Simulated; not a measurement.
# Electron bands of Sb by LDA and HSE06

A single layer of Sb with a hexagonal cell, 1.6 Å from its lowest to its highest nuclei, with a = 4.019 Å in the plane. The same cell and path were run with LDA and HSE06. Each set has its zero at its own valence-band top.

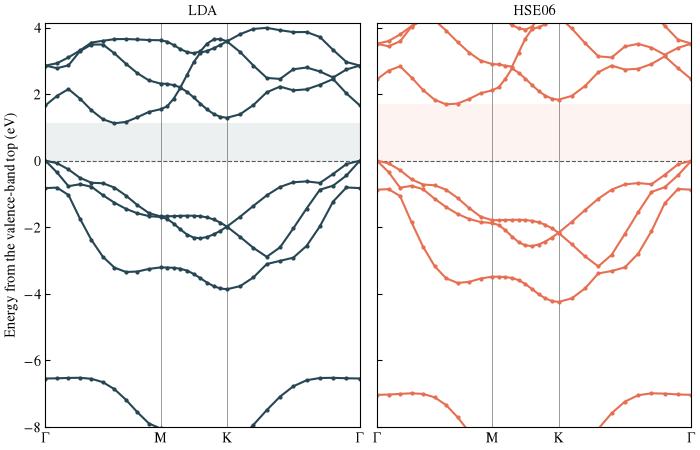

| functional | gap on the path (eV) | smallest vertical gap (eV) | valence top | conduction bottom |
| --- | --- | --- | --- | --- |
| LDA | 1.12 | 1.66 | Γ | between M and Γ (about 40 % of the way from M) |
| HSE06 | 1.69 | 2.45 | Γ | between M and Γ (about 40 % of the way from M) |

HSE06 gives the widest gap on this path, 1.69 eV, and LDA the narrowest, 1.12 eV: 0.57 eV apart. Both band edges stay at the same points. Spin–orbit coupling is left out.

Unless a measurement is named, the values are calculated.

Run times and hardware (SCF and bands, Sb, 2 atoms, k-mesh 6×6×1, cutoff 420 eV), all on 12 threads of Arm Neoverse V2, shared host:

| level | wall time |
| --- | --- |
| LDA | 20 s |
| HSE06 | 1.9 min |
